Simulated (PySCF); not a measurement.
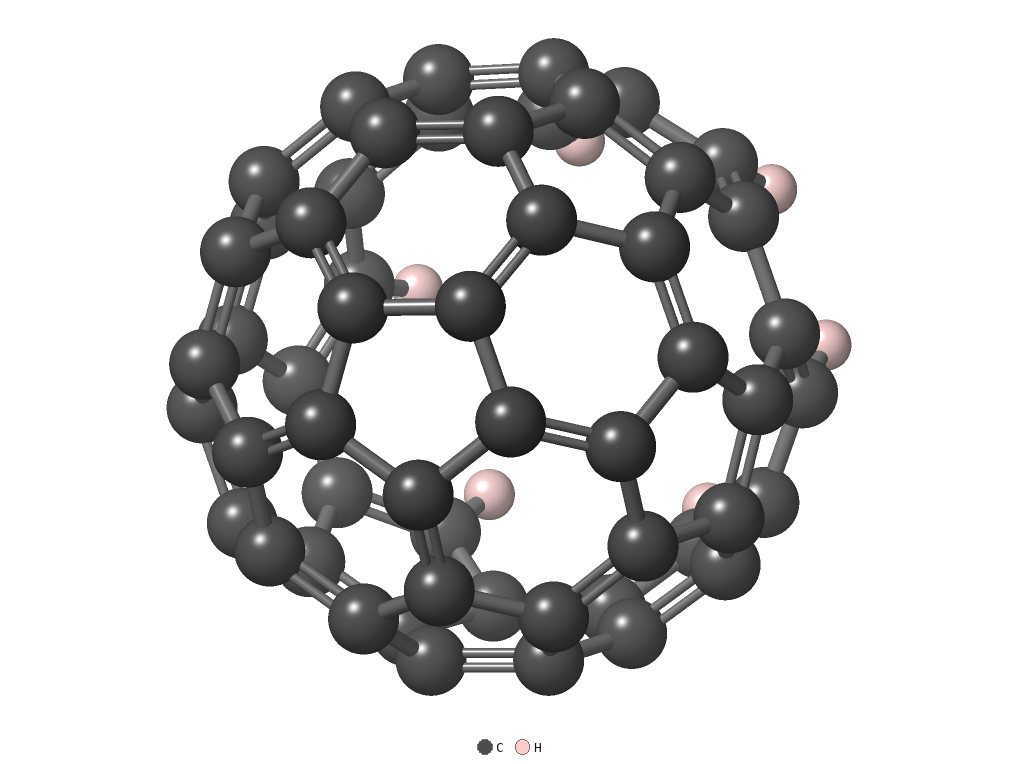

Computed geometry: GFN2-xTB optimisation. No frequency run is at hand to confirm it as a minimum. Method: PBE0/6-31G*, gas phase (PySCF 2.14.0). Excitations: vertical, Tamm–Dancoff approximation.

Predict the main results.

The species is C54H6 (`c1c2cc3c4cc5cc6c7cc8c9cc%10c1c1c2c2c3c3c%11c4c4c5c6c5c6c7c8c7c8c9c%10c9c1c1c2c3c2c3c%11c4c5c4c6c7c5c8c9c1c2c5c43`).
- dipole moment: 4.06 D
- HOMO energy (Kohn–Sham orbital): −5.32 eV
- LUMO energy (Kohn–Sham orbital): −3.51 eV
- HOMO–LUMO gap: 1.81 eV
- mean static polarisability: 467.6 bohr³
- lowest vertical singlet excitation: 1.13 eV
- its oscillator strength: 0.009

The PySCF run behind this (60 atoms in its input) took 6 min of wall time on 4 threads of Intel Xeon 6975P-C, with a peak memory of 3.7 GiB. The host was shared with other jobs, which can slow a run.
